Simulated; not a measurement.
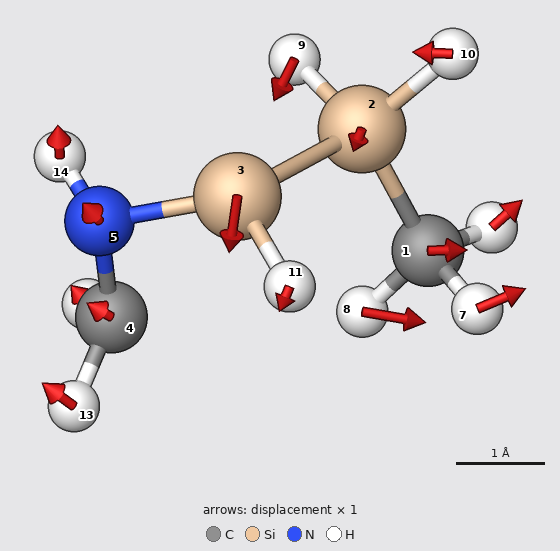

This is a relaxation of C2H9NSi2. The starting structure is drawn; red arrows show the displacements, at their true length. The two geometries are superimposed by the best rigid fit.

Style: ball-and-stick. Shown at a tilt.

The run was meant to prepare an end point of a later path (inversion) calculation, from a guessed geometry; whether the relaxed structure still is that end point isn't judged here.

All numbers below come from RKS BLYP-D4/def2-SVP. (no spin polarisation; force threshold 0.015 eV/Å; at most 40 steps)

### What did the optimiser do to the structure, and how much energy did it gain?

The energy falls by 187.7 kJ/mol in 17 accepted moves (18 points after the start). The largest force component goes from 3.7 to 0.007 eV/Å. The line search rejected the trial step at point 4 of the run, counted from 0. The largest move after the best rigid fit is that of an H atom, 0.76 Å. Largest moves by element: H 0.76 Å, Si 0.73 Å, C 0.47 Å, N 0.41 Å. Some distances before and after: C–Si 2.348 → 1.883 Å, N–Si 1.651 → 1.791 Å, C–Si 1.778 → 1.904 Å, C–N 1.391 → 1.495 Å. New bonds form, among them: C–Si (2.35 → 1.88 Å). Among the angles between lasting bonds that change: Si–N–C 100.7° → 69.2°, H–C–H 107.1° → 112.7°, N–C–H 119.6° → 114.5°. Cost: 39 s on 2 threads of Intel(R) Xeon(R) Platinum 8375C CPU @ 2.90GHz (Ice Lake), with other jobs on the host, peak memory 0.18 GiB.
